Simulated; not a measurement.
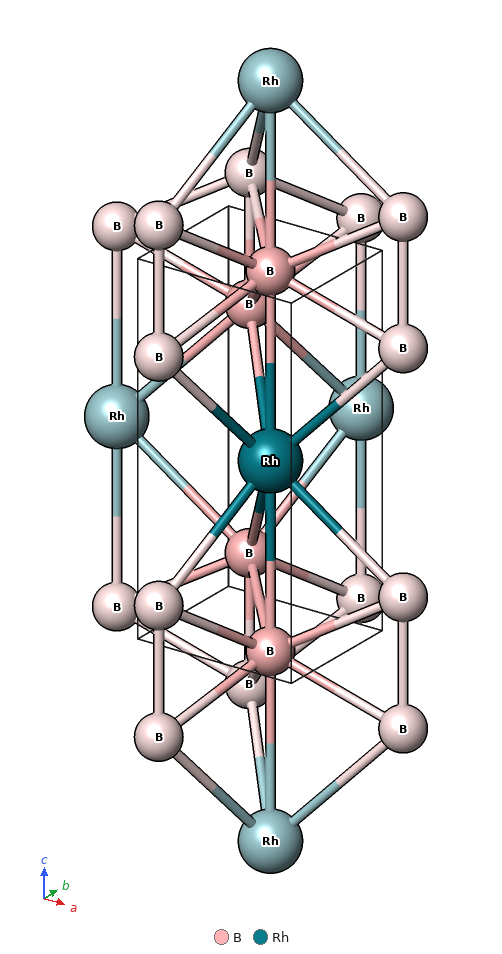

The figure gives a ball-and-stick picture of the atoms, viewed slightly off an axis. The edges of the conventional unit cell are marked. Periodic images bonded to atoms of the box are shown as well, in fainter colours.

B3Rh, space group P-6m2 (No. 187), a = 2.908 Å, b = 2.908 Å, c = 4.597 Å, α = 90.00°, β = 90.00°, γ = 120.00°. Starting structure: a structure type filled with these elements by a generator (whether the compound takes this form wasn't checked). Earlier steps of the study may have refined or changed the cell and positions. The program was used for an electronic-structure calculation on it.

This one geometry was computed with an electronic-structure code (DFT, plane waves, PAW) at three levels of theory: r2SCAN, PBE and LDA.

Q: Which level gives the highest pressure at this volume, and what does that say about its equilibrium volume?

A: Highest: PBE (0.0 GPa), which points to the largest equilibrium volume. Lowest, with the smallest volume: LDA (-11.7 GPa). Levels within 0.5 GPa of each other can't be told apart.

Q: How does the band gap change with the level of theory?

A: All levels give a metal.

Q: Collect the results in a table.

A:
| level | cutoff (eV) | k-mesh of the run's cell | gap (eV) | pressure (GPa) |
| --- | --- | --- | --- | --- |
| r2SCAN | 500 | 18×18×10 | metal | -2.8 |
| PBE | 420 | 18×18×10 | metal | 0.0 |
| LDA | 420 | 18×18×10 | metal | -11.7 |

Gaps are taken on the k-mesh, the band path or extra points of each run.

Wall times with 4 atoms in the input: PBE single point, 63 s; LDA single point, 64 s; r2SCAN single point, 99 s. They ran on one thread of Arm Neoverse V2. Launch command: `dft run input.yaml --threads 1 --pin off --max-ram 3072MiB --backend cpu --events-out ev --progress --plain --runs-dir out`. The times give a sense of scale, and aren't a controlled comparison. The hosts were shared, and the program was a development build.
